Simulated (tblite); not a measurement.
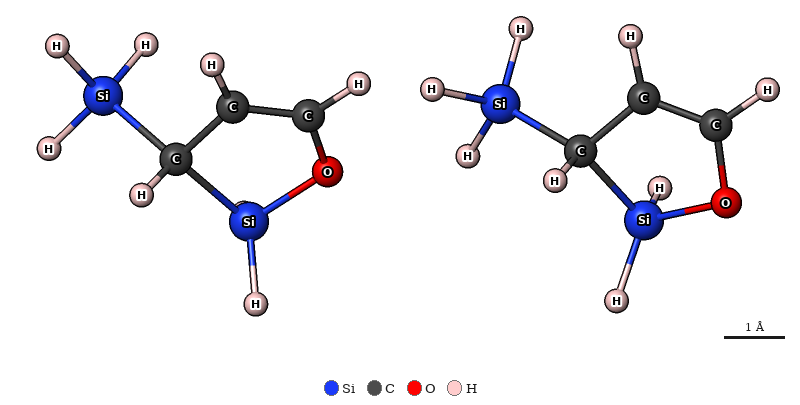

Two geometries of C$_{3}$H$_{8}$OSi$_{2}$, drawn at one scale. One is the start of a relaxation, the other its converged end. The picture is a ball-and-stick view, seen at a tilt.

All numbers below come from GFN2-xTB geometry optimisation, gas phase in tblite 0.8.0. 

Q: Which one is relaxed?

A: The left one is the relaxed one. The atom that moves furthest after the best rigid fit is an H atom (0.88 Å). By element the largest moves are H 0.88 Å, O 0.79 Å, C 0.36 Å, Si 0.15 Å. Near-neighbour distances that change, for instance: O–Si 1.763 → 1.648 Å, C–Si 1.850 → 1.906 Å, C–C 1.455 → 1.499 Å, C–Si 1.875 → 1.914 Å. Bond angles that change, for instance: C–O–Si 104.3° → 112.1°, O–C–H 120.2° → 114.2°, Si–C–C 115.7° → 110.0°. Among other motions, torsion angles change about C–Si by about 40°, O–Si by about 35°, C–Si by about 35°. The energy falls by 0.641 eV in 102 geometry steps. The run took 1 s on 1 thread of Arm Neoverse N1, on a shared host.
